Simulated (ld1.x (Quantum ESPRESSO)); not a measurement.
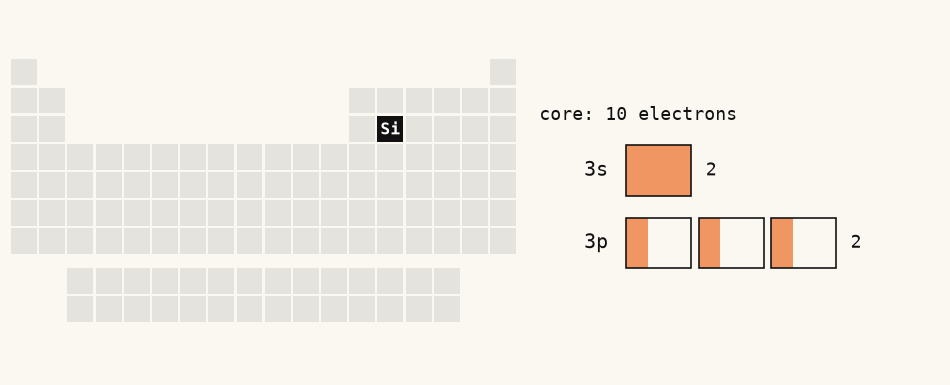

**Figure 1.** Left, the place of silicon in the periodic table; right, the valence shells of the reference configuration: a box for each of the 2l + 1 orbitals, shaded by the share of the shell that is filled, with the electron count at the right.

Pseudopotential generation for Si

System: silicon (Si, Z = 14), core [Ne], reference valence 3s2 3p2, valence charge 4.
Method: TM potential, PBEsol, scalar-relativistic, made with ld1.x (Quantum ESPRESSO) 7.5.

**Results in brief**

- outcome: generated
- cutoffs needed: 45 Ry and 100 Ry (the cutoffs, on a coarse ladder, from which the occupation-weighted sum of valence levels, in a spherical-Bessel basis at the reference potential, stays within 10 and 1 mRy of its value at 400 Ry); ghost states and empty shells don't enter this sum
- ghost test: no ghost state below the valence levels in the s, p, d, f channels (spherical-Bessel basis up to 400 Ry, 20 bohr box)
- largest excitation error: +77 meV (all-electron minus pseudo) for 3s1 3p0, out of 7 test configurations
- range over which the phases arctan(r u′/u) at the test radius agree within 0.05 rad (a looser test near the poles than one of phase shifts): s: up to about 2.0 Ry; p: up to about 2.6 Ry
- hardware: 1 CPU thread, shared host
- wall time: 1.4 s

**The input**
```
 &input
   title='Si', zed=14., rel=1, dft='PBESOL', iswitch=3,
   config='[Ne] 3s2 3p2',
   nld=2, rlderiv=2.65, eminld=-3.0, emaxld=5.0, deld=0.02
 /
 &inputp
   pseudotype=2, tm=.true., lloc=1,
   nlcc=.false.,
   file_pseudopw='Si.UPF', file_wfcaegen='ae.wfc', file_wfcncgen='nc.wfc', file_beta='beta', file_chi='chi'
 /
2
3S  1  0   2.00   0.00  1.26  1.26  0.0
3P  2  1   2.00   0.00  2.42  2.42  0.0
 &test
   configts(1)='3s2 3p2'
 /
```

**Input of the test run**
```
 &input
   title='Si', zed=14., rel=1, dft='PBESOL', iswitch=2,
   config='[Ne] 3s2 3p2'
 /
 &test
   file_pseudo='Si.UPF', nconf=8,
   configts(1)='3s2 3p2',
   configts(2)='3s2 3p1',
   configts(3)='3s2 3p0',
   configts(4)='3s1 3p0',
   configts(5)='3s1 3p2',
   configts(6)='3s0 3p4',
   configts(7)='3s1 3p3',
   configts(8)='3s2 3p1.5'
 /
```

Launched with:
```bash
ld1.x < Si.in > Si.out
```

**Output**
```
     Program LD1 v.7.5
     --------------------------- All-electron run ----------------------------

     Si
     scalar relativistic calculation

     atomic number is 14.00
     dft =PBESOL   lsd =0 sic =0 latt =0  beta=0.20 tr2=1.0E-14
     Exchange-correlation= PBESOL
                           (   1   4  10   8   0   0   0)
     mesh =1141 r(mesh) = 100.57892 a.u. xmin = -7.00 dx = 0.01250
     1 Ry =  13.60569312 eV, c = 137.03599908

     n l     nl                  e(Ry)          e(Ha)          e(eV)
     1 0     1S 1( 2.00)      -130.9990       -65.4995     -1782.3324
     2 0     2S 1( 2.00)       -10.2257        -5.1129      -139.1279
     2 1     2P 1( 6.00)        -7.0136        -3.5068       -95.4248
     3 0     3S 1( 2.00)        -0.7915        -0.3957       -10.7685
     3 1     3P 1( 2.00)        -0.2982        -0.1491        -4.0571

     final scf error:  6.2E-15 reached in  20 iterations

     Etot =    -578.597829 Ry,    -289.298915 Ha,   -7872.224505 eV

     Ekin =     579.894884 Ry,     289.947442 Ha,    7889.871831 eV
     Encl =   -1382.421929 Ry,    -691.210964 Ha,  -18808.808532 eV
     Eh   =     264.113140 Ry,     132.056570 Ha,    3593.442338 eV
     Exc  =     -40.183924 Ry,     -20.091962 Ha,    -546.730142 eV

     normalization and overlap integrals

     s(1S/1S) =  1.000000  <r> =   0.1114  <r2> =    0.0167  r(max) =   0.0723
     s(2S/2S) =  1.000000  <r> =   0.5688  <r2> =    0.3868  r(max) =   0.4543
     s(2P/2P) =  1.000000  <r> =   0.5380  <r2> =    0.3655  r(max) =   0.3861
     s(3S/3S) =  1.000000  <r> =   2.1657  <r2> =    5.4671  r(max) =   1.7967
     s(3P/3P) =  1.000000  <r> =   2.7905  <r2> =    9.3722  r(max) =   2.1672

     ------------------------ End of All-electron run ------------------------

     --------------------- Generating NC pseudopotential ---------------------

      Generating local pot.: lloc=1, matching radius rcloc =   2.4200

      Wfc   3S  rcut= 1.266  Using Troullier-Martins method

     ------------------- End of pseudopotential generation -------------------

     --------------------------- All-electron run ----------------------------

     Si
     scalar relativistic calculation

     atomic number is 14.00
     dft =PBESOL   lsd =0 sic =0 latt =0  beta=0.20 tr2=1.0E-14
     Exchange-correlation= PBESOL
                           (   1   4  10   8   0   0   0)
     mesh =1141 r(mesh) = 100.57892 a.u. xmin = -7.00 dx = 0.01250
     1 Ry =  13.60569312 eV, c = 137.03599908

     n l     nl                  e(Ry)          e(Ha)          e(eV)
     1 0     1S 1( 2.00)      -130.9990       -65.4995     -1782.3324
     2 0     2S 1( 2.00)       -10.2257        -5.1129      -139.1279
     2 1     2P 1( 6.00)        -7.0136        -3.5068       -95.4248
     3 0     3S 1( 2.00)        -0.7915        -0.3957       -10.7685
     3 1     3P 1( 2.00)        -0.2982        -0.1491        -4.0571

     final scf error:  6.2E-15 reached in  20 iterations

     Etot =    -578.597829 Ry,    -289.298915 Ha,   -7872.224505 eV

     Ekin =     579.894884 Ry,     289.947442 Ha,    7889.871831 eV
     Encl =   -1382.421929 Ry,    -691.210964 Ha,  -18808.808532 eV
     Eh   =     264.113140 Ry,     132.056570 Ha,    3593.442338 eV
     Exc  =     -40.183924 Ry,     -20.091962 Ha,    -546.730142 eV

     normalization and overlap integrals

     s(1S/1S) =  1.000000  <r> =   0.1114  <r2> =    0.0167  r(max) =   0.0723
     s(2S/2S) =  1.000000  <r> =   0.5688  <r2> =    0.3868  r(max) =   0.4543
     s(2P/2P) =  1.000000  <r> =   0.5380  <r2> =    0.3655  r(max) =   0.3861
     s(3S/3S) =  1.000000  <r> =   2.1657  <r2> =    5.4671  r(max) =   1.7967
     s(3P/3P) =  1.000000  <r> =   2.7905  <r2> =    9.3722  r(max) =   2.1672

     ------------------------ End of All-electron run ------------------------

     Computing logarithmic derivative in   2.66369
     Computing logarithmic derivative in   2.66369
     Computing the partial wave expansion
     R is outside the sphere for l=    0 j= 0.00
       no projector for channel:   1

     ---------------------- Testing the pseudopotential ----------------------

     Si
     scalar relativistic calculation

     atomic number is 14.00   valence charge is  4.00
     dft =PBESOL   lsd =0 sic =0 latt =0  beta=0.20 tr2=1.0E-14
     mesh =1141 r(mesh) = 100.57892 xmin = -7.00 dx = 0.01250

     n l     nl             e AE (Ry)        e PS (Ry)    De AE-PS (Ry)
     1 0     3S   1( 2.00)       -0.79147       -0.79146       -0.00001
     2 1     3P   1( 2.00)       -0.29819       -0.29819        0.00000

     eps = 9.8E-15  iter = 16

     Etot =    -578.597829 Ry,    -289.298915 Ha,   -7872.224505 eV
     Etotps =    -7.471187 Ry,      -3.735593 Ha,    -101.650674 eV

     Ekin =       2.613826 Ry,       1.306913 Ha,      35.562914 eV
     Encl =     -14.244934 Ry,      -7.122467 Ha,    -193.812199 eV
     Ehrt =       5.869319 Ry,       2.934659 Ha,      79.856150 eV
     Ecxc =      -1.932110 Ry,      -0.966055 Ha,     -26.287693 eV
     Epseu=       0.222712 Ry,       0.111356 Ha,       3.030154 eV

     ---------------------- End of pseudopotential test ----------------------
```

**Output of the test run (extracts)**
```
     ---------------------- Testing the pseudopotential ----------------------

     Si
     scalar relativistic calculation

     atomic number is 14.00   valence charge is  4.00
     dft =PBESOL   lsd =0 sic =0 latt =0  beta=0.20 tr2=1.0E-14
     mesh =1141 r(mesh) = 100.57892 xmin = -7.00 dx = 0.01250

     n l     nl             e AE (Ry)        e PS (Ry)    De AE-PS (Ry)
     1 0     3S   1( 2.00)       -0.79147       -0.79146       -0.00001
     2 1     3P   1( 2.00)       -0.29819       -0.29819        0.00000

     eps = 7.7E-15  iter = 69

     Etot =    -578.597829 Ry,    -289.298915 Ha,   -7872.224505 eV
     Etotps =    -7.471187 Ry,      -3.735593 Ha,    -101.650674 eV

     Ekin =       2.613826 Ry,       1.306913 Ha,      35.562914 eV
     Encl =     -14.244934 Ry,      -7.122467 Ha,    -193.812199 eV
     Ehrt =       5.869319 Ry,       2.934659 Ha,      79.856150 eV
     Ecxc =      -1.932110 Ry,      -0.966055 Ha,     -26.287693 eV
     Epseu=       0.222712 Ry,       0.111356 Ha,       3.030154 eV

     ---------------------- End of pseudopotential test ----------------------

     ---------------------- Testing the pseudopotential ----------------------

     Si
     scalar relativistic calculation

     atomic number is 14.00   valence charge is  4.00
     dft =PBESOL   lsd =0 sic =0 latt =0  beta=0.20 tr2=1.0E-14
     mesh =1141 r(mesh) = 100.57892 xmin = -7.00 dx = 0.01250

     n l     nl             e AE (Ry)        e PS (Ry)    De AE-PS (Ry)
     1 0     3S   1( 2.00)       -1.39551       -1.39506       -0.00044
     2 1     3P   1( 1.00)       -0.85454       -0.85410       -0.00044

     eps = 8.7E-15  iter = 47

     Etot =    -578.030952 Ry,    -289.015476 Ha,   -7864.511746 eV
     Etotps =    -6.904436 Ry,      -3.452218 Ha,     -93.939640 eV
     dEtot_ae =       0.566877 Ry
     dEtot_ps =       0.566751 Ry,   Delta E=       0.000127 Ry

     Ekin =       2.156328 Ry,       1.078164 Ha,      29.338331 eV
     Encl =     -11.527125 Ry,      -5.763563 Ha,    -156.834528 eV
     Ehrt =       3.701794 Ry,       1.850897 Ha,      50.365480 eV
     Ecxc =      -1.488236 Ry,      -0.744118 Ha,     -20.248478 eV
     Epseu=       0.252803 Ry,       0.126401 Ha,       3.439555 eV

     ---------------------- End of pseudopotential test ----------------------

     ---------------------- Testing the pseudopotential ----------------------

     Si
     scalar relativistic calculation

     atomic number is 14.00   valence charge is  4.00
     dft =PBESOL   lsd =0 sic =0 latt =0  beta=0.20 tr2=1.0E-14
     mesh =1141 r(mesh) = 100.57892 xmin = -7.00 dx = 0.01250

     n l     nl             e AE (Ry)        e PS (Ry)    De AE-PS (Ry)
     1 0     3S   1( 2.00)       -2.09391       -2.09187       -0.00204
     2 1     3P   1( 0.00)       -1.50483       -1.50236       -0.00247

     eps = 9.2E-15  iter = 18

     Etot =    -576.857661 Ry,    -288.428831 Ha,   -7848.548313 eV
     Etotps =    -5.732326 Ry,      -2.866163 Ha,     -77.992272 eV
     dEtot_ae =       1.740168 Ry
     dEtot_ps =       1.738860 Ry,   Delta E=       0.001307 Ry

     Ekin =       1.363414 Ry,       0.681707 Ha,      18.550192 eV
     Encl =      -8.245784 Ry,      -4.122892 Ha,    -112.189610 eV
     Ehrt =       1.836820 Ry,       0.918410 Ha,      24.991209 eV
     Ecxc =      -0.982420 Ry,      -0.491210 Ha,     -13.366501 eV
     Epseu=       0.295644 Ry,       0.147822 Ha,       4.022437 eV

     ---------------------- End of pseudopotential test ----------------------

     ---------------------- Testing the pseudopotential ----------------------

     Si
     scalar relativistic calculation

     atomic number is 14.00   valence charge is  4.00
     dft =PBESOL   lsd =0 sic =0 latt =0  beta=0.20 tr2=1.0E-14
     mesh =1141 r(mesh) = 100.57892 xmin = -7.00 dx = 0.01250

     n l     nl             e AE (Ry)        e PS (Ry)    De AE-PS (Ry)
     1 0     3S   1( 1.00)       -2.89271       -2.88418       -0.00853  !
     2 1     3P   1( 0.00)       -2.25619       -2.24841       -0.00778  !

     eps = 9.3E-15  iter =177

     Etot =    -574.366136 Ry,    -287.183068 Ha,   -7814.649383 eV
     Etotps =    -3.245155 Ry,      -1.622578 Ha,     -44.152585 eV
     dEtot_ae =       4.231693 Ry
     dEtot_ps =       4.226032 Ry,   Delta E=       0.005662 Ry

     Ekin =       0.764861 Ry,       0.382430 Ha,      10.406462 eV
     Encl =      -4.249327 Ry,      -2.124663 Ha,     -57.815035 eV
     Ehrt =       0.482588 Ry,       0.241294 Ha,       6.565948 eV
     Ecxc =      -0.421346 Ry,      -0.210673 Ha,      -5.732710 eV
     Epseu=       0.178069 Ry,       0.089034 Ha,       2.422750 eV

     ---------------------- End of pseudopotential test ----------------------

     ---------------------- Testing the pseudopotential ----------------------

     Si
     scalar relativistic calculation

     atomic number is 14.00   valence charge is  4.00
     dft =PBESOL   lsd =0 sic =0 latt =0  beta=0.20 tr2=1.0E-14
     mesh =1141 r(mesh) = 100.57892 xmin = -7.00 dx = 0.01250

     n l     nl             e AE (Ry)        e PS (Ry)    De AE-PS (Ry)
     1 0     3S   1( 1.00)       -1.44883       -1.44723       -0.00160
     2 1     3P   1( 2.00)       -0.90079       -0.90026       -0.00053

     eps = 7.2E-15  iter = 30

     Etot =    -577.486398 Ry,    -288.743199 Ha,   -7857.102712 eV
     Etotps =    -6.360364 Ry,      -3.180182 Ha,     -86.537159 eV
     dEtot_ae =       1.111431 Ry
     dEtot_ps =       1.110823 Ry,   Delta E=       0.000608 Ry

     Ekin =       2.562843 Ry,       1.281421 Ha,      34.869249 eV
     Encl =     -11.166389 Ry,      -5.583194 Ha,    -151.926461 eV
     Ehrt =       3.535640 Ry,       1.767820 Ha,      48.104831 eV
     Ecxc =      -1.423604 Ry,      -0.711802 Ha,     -19.369113 eV
     Epseu=       0.131146 Ry,       0.065573 Ha,       1.784336 eV

     ---------------------- End of pseudopotential test ----------------------

     ---------------------- Testing the pseudopotential ----------------------

     Si
     scalar relativistic calculation

     atomic number is 14.00   valence charge is  4.00
     dft =PBESOL   lsd =0 sic =0 latt =0  beta=0.20 tr2=1.0E-14
     mesh =1141 r(mesh) = 100.57892 xmin = -7.00 dx = 0.01250

     n l     nl             e AE (Ry)        e PS (Ry)    De AE-PS (Ry)
     1 0     3S   1( 0.00)       -0.89550       -0.89046       -0.00504  !
     2 1     3P   1( 4.00)       -0.38013       -0.37975       -0.00038

     eps = 1.1E-17  iter =  9

     Etot =    -577.588223 Ry,    -288.794112 Ha,   -7858.488120 eV
     Etotps =    -6.464503 Ry,      -3.232252 Ha,     -87.954045 eV
     dEtot_ae =       1.009606 Ry
     dEtot_ps =       1.006684 Ry,   Delta E=       0.002922 Ry

     Ekin =       3.377814 Ry,       1.688907 Ha,      45.957495 eV
     Encl =     -13.512759 Ry,      -6.756379 Ha,    -183.850451 eV
     Ehrt =       5.488904 Ry,       2.744452 Ha,      74.680346 eV
     Ecxc =      -1.818462 Ry,      -0.909231 Ha,     -24.741434 eV

     ---------------------- End of pseudopotential test ----------------------

     ---------------------- Testing the pseudopotential ----------------------

     Si
     scalar relativistic calculation

     atomic number is 14.00   valence charge is  4.00
     dft =PBESOL   lsd =0 sic =0 latt =0  beta=0.20 tr2=1.0E-14
     mesh =1141 r(mesh) = 100.57892 xmin = -7.00 dx = 0.01250

     n l     nl             e AE (Ry)        e PS (Ry)    De AE-PS (Ry)
     1 0     3S   1( 1.00)       -0.84646       -0.84554       -0.00092
     2 1     3P   1( 3.00)       -0.34141       -0.34130       -0.00011

     eps = 8.9E-15  iter = 32

     Etot =    -578.098533 Ry,    -289.049266 Ha,   -7865.431232 eV
     Etotps =    -6.972250 Ry,      -3.486125 Ha,     -94.862291 eV
     dEtot_ae =       0.499296 Ry
     dEtot_ps =       0.498937 Ry,   Delta E=       0.000359 Ry

     Ekin =       2.979115 Ry,       1.489557 Ha,      40.532924 eV
     Encl =     -13.862022 Ry,      -6.931011 Ha,    -188.602413 eV
     Ehrt =       5.661377 Ry,       2.830689 Ha,      77.026963 eV
     Ecxc =      -1.867467 Ry,      -0.933734 Ha,     -25.408185 eV
     Epseu=       0.116747 Ry,       0.058373 Ha,       1.588421 eV

     ---------------------- End of pseudopotential test ----------------------

     ---------------------- Testing the pseudopotential ----------------------

     Si
     scalar relativistic calculation

     atomic number is 14.00   valence charge is  4.00
     dft =PBESOL   lsd =0 sic =0 latt =0  beta=0.20 tr2=1.0E-14
     mesh =1141 r(mesh) = 100.57892 xmin = -7.00 dx = 0.01250

     n l     nl             e AE (Ry)        e PS (Ry)    De AE-PS (Ry)
     1 0     3S   1( 2.00)       -1.07904       -1.07890       -0.00014
     2 1     3P   1( 1.50)       -0.56219       -0.56207       -0.00012

     eps = 8.9E-15  iter = 34

     Etot =    -578.384058 Ry,    -289.192029 Ha,   -7869.315998 eV
     Etotps =    -7.257429 Ry,      -3.628715 Ha,     -98.742355 eV
     dEtot_ae =       0.213771 Ry
     dEtot_ps =       0.213757 Ry,   Delta E=       0.000014 Ry

     Ekin =       2.427037 Ry,       1.213518 Ha,      33.021520 eV
     Encl =     -12.967935 Ry,      -6.483967 Ha,    -176.437742 eV
     Ehrt =       4.769488 Ry,       2.384744 Ha,      64.892190 eV
     Ecxc =      -1.722036 Ry,      -0.861018 Ha,     -23.429488 eV
     Epseu=       0.236016 Ry,       0.118008 Ha,       3.211165 eV

     ---------------------- End of pseudopotential test ----------------------
```

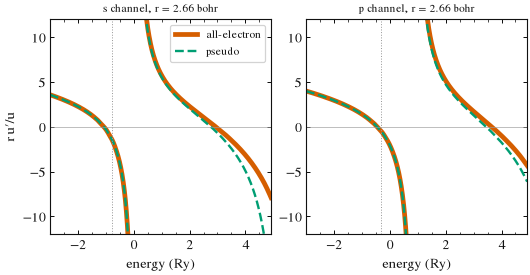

**Figure 2.** Logarithmic derivatives r u′/u at the test radius against energy, all-electron atom (solid) and pseudo-atom (dashed). Here u = r R(r). The dotted line marks the reference energy of the channel.

- Poles, where the radial function vanishes at the test radius: s: all-electron at 0.1 Ry, pseudo at 0.1 Ry; p: all-electron at 0.9 Ry, pseudo at 0.9 Ry.
- Zeros of the logarithmic derivative: s: all-electron -1.1 and 2.9 Ry, pseudo -1.1 and 2.8 Ry; p: all-electron -0.4 and 3.6 Ry, pseudo -0.4 and 3.4 Ry.
- Ghost states: the plot shows none: pseudo and all-electron curves have the same branches in all channels drawn. The separate test gives: no ghost state below the valence levels in the s, p, d, f channels.

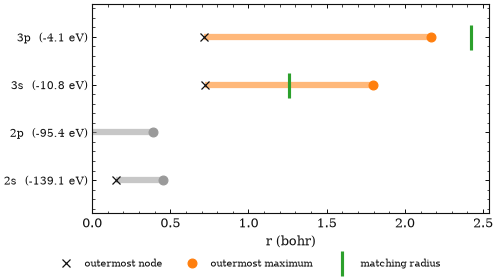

**Figure 3.** Outer shells of the all-electron reference atom: each bar runs from the outermost node (or the nucleus) to the outermost maximum of u(r); the tick is the radius chosen for the pseudo-wave. Shells without a tick have no pseudo-wave of their own. Levels, nodes and maxima are from ld1.x, scalar-relativistic.

- Radii against the shells: 3s: 1.26 bohr, between node and maximum; 3p: 2.42 bohr, outside the maximum.

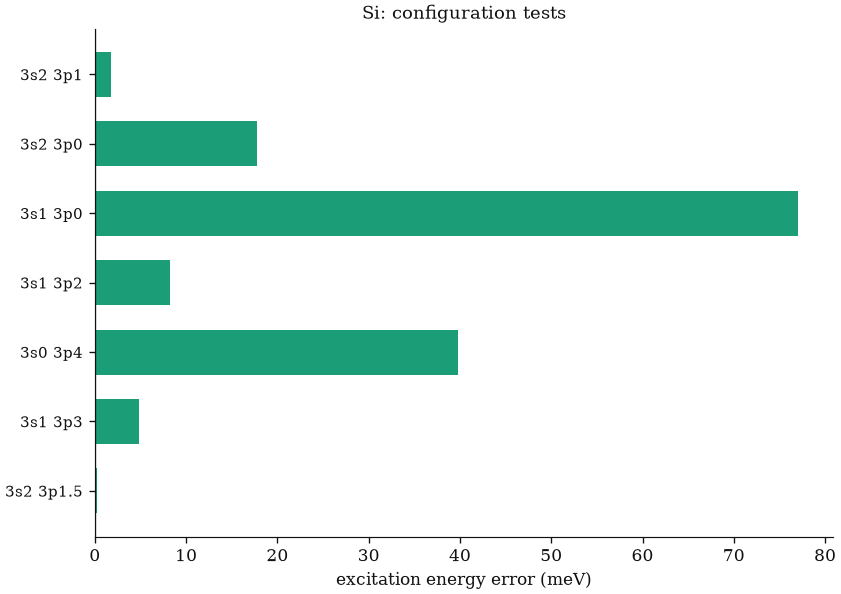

**Figure 4.** Errors, all-electron minus pseudo, of the energies of valence configurations relative to the unpolarised reference 3s2 3p2.

- Worst configuration: 3s1 3p0 (charge +3): the error is +77 meV on an all-electron energy of +57.58 eV relative to the reference, or 0.13 %.
- Configurations within 10 meV and within 50 meV: 4 and 6 of 7.

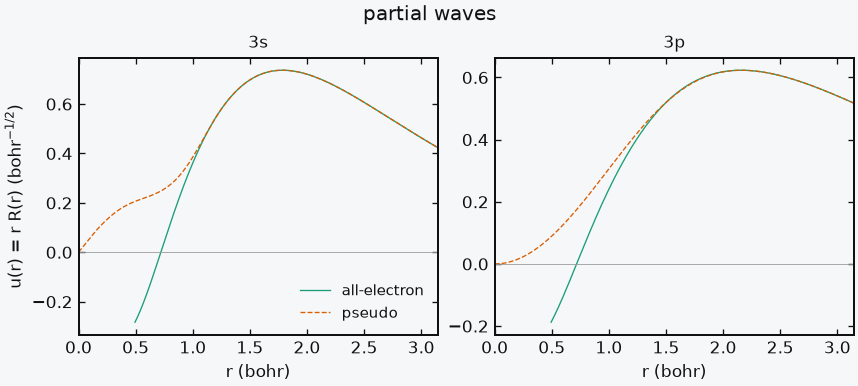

**Figure 5.** Pseudo-waves (dashed) against the all-electron radial functions (solid). The innermost oscillations of some all-electron curves aren't drawn. Reference configuration 3s2 3p2.

- Matching radii: 3s at 1.26 bohr; 3p at 2.42 bohr. The curves merge smoothly, so the plot gives these only roughly.
- Nodes of the pseudo-waves: 3s has no node; 3p has no node.
- Cutoffs needed: 45 Ry (loose) and 100 Ry (tight), as the cutoffs, on a coarse ladder, from which the occupation-weighted sum of valence levels, in a spherical-Bessel basis at the reference potential, stays within 10 and 1 mRy of its value at 400 Ry.
